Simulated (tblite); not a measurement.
Run report: C₃H₂O₂, saddle-point search

The run: saddle-point search of C₃H₂O₂, SMILES C#CC(=O)O. Method and program: GFN2-xTB saddle search (eigenvector following) and harmonic vibrations, gas phase (tblite 0.8.0).

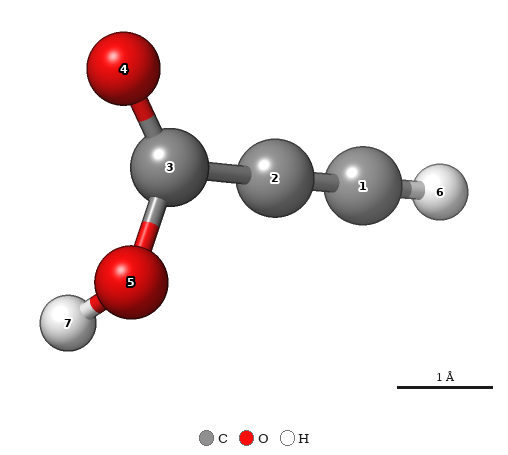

Fig. 1: The input geometry (ball-and-stick view, seen at a tilt; atoms are numbered from 1 in the order of the input).

## Input file
```
{"job": {"xc": "GFN2-xTB", "basis": "xTB", "kind": "saddle"}, "charge": 0, "multiplicity": 1}
C      1.783645    -0.258069    -0.283807
C      0.655931    -0.066090     0.081641
C     -0.694093     0.168646     0.536141
O     -0.964630     0.729881     1.554805
O     -1.639405    -0.373946    -0.295237
H      2.772020    -0.425626    -0.599197
H     -1.913469     0.225204    -0.994346
```

The first line tells a small driver script what to run in tblite; the rest is the geometry in Å.

Hardware: 1 CPU thread, shared host.

Launch command:
```bash
OMP_NUM_THREADS=1 python <driver script> task.json out
```

## What the program printed
```
step      E/eV     max force
  0    -421.10969   0.0346
  1    -421.10977   0.0152
  2    -421.10977   0.0000
lowest wavenumbers (cm-1): -596.4 144.1 210.9 507.1 554.5 608.0
```

## Trajectory as extended XYZ (Å, eV, eV/Å), 3 frames, from step=0 to step=2
```
7
Properties=species:S:1:pos:R:3:forces:R:3 step=0 energy=-421.10969
C     1.7836   -0.2581   -0.2838   -0.0280   0.0050   0.0080
C     0.6559   -0.0661    0.0816    0.0310  -0.0150  -0.0030
C    -0.6941    0.1686    0.5361    0.0010   0.0030   0.0050
O    -0.9646    0.7299    1.5548   -0.0250   0.0090  -0.0060
O    -1.6394   -0.3739   -0.2952    0.0270  -0.0110  -0.0130
H     2.7720   -0.4256   -0.5992    0.0050  -0.0040  -0.0100
H    -1.9135    0.2252   -0.9943   -0.0100   0.0110   0.0190
7
Properties=species:S:1:pos:R:3:forces:R:3 step=1 energy=-421.10977
C     1.7774   -0.2580   -0.2881   -0.0130   0.0020   0.0040
C     0.6565   -0.0605    0.0946    0.0140  -0.0030  -0.0050
C    -0.6956    0.1715    0.5453   -0.0020   0.0010   0.0020
O    -0.9777    0.7306    1.5618    0.0010  -0.0020  -0.0040
O    -1.6333   -0.3738   -0.2937   -0.0010   0.0080  -0.0070
H     2.7616   -0.4297   -0.6151   -0.0030   0.0010   0.0010
H    -1.8890    0.2199   -1.0047    0.0040  -0.0070   0.0090
7
Properties=species:S:1:pos:R:3:forces:R:3 step=2 energy=-421.10977
C     1.7772   -0.2580   -0.2882    0.0000   0.0000   0.0000
C     0.6565   -0.0604    0.0946    0.0000   0.0000   0.0000
C    -0.6956    0.1715    0.5454    0.0000   0.0000   0.0000
O    -0.9777    0.7306    1.5618    0.0000   0.0000   0.0000
O    -1.6332   -0.3737   -0.2937    0.0000   0.0000   0.0000
H     2.7613   -0.4298   -0.6152    0.0000   0.0000   0.0000
H    -1.8885    0.2198   -1.0046    0.0000   0.0000   0.0000
```

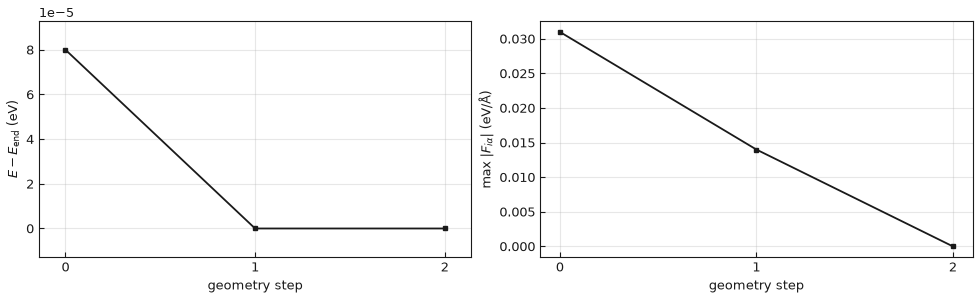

Fig. 2: Progress of the saddle-point search, step by step (steps are counted from 0).

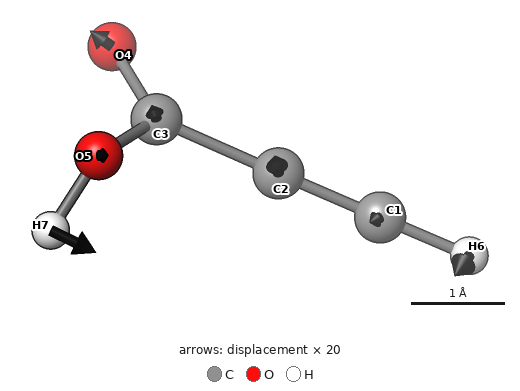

Fig. 3: The starting structure with the displacements as black arrows, magnified 20 times (ball-and-stick view, seen at a tilt). The two geometries are laid on each other by the best rigid fit. The largest move after the best rigid fit is that of H7, 0.028 Å. By element the largest moves are H 0.028 Å, O 0.015 Å, C 0.014 Å. After 2 geometry steps the energy has fallen by next to nothing (0.0 eV). Largest force component: 0.031 eV/Å at the start, under 0.0001 eV/Å at the end. (Atoms are counted from 1 in the order of the input.)

## Key numbers

- outcome: converged
- total energy: −421.1098 eV
- point group: C1
- peak memory: 0.19 GiB

The tblite run behind this (7 atoms in its input) took 0.24 s of wall time on one thread of AMD EPYC 9R45. The machine was shared with other jobs, which can slow a run.
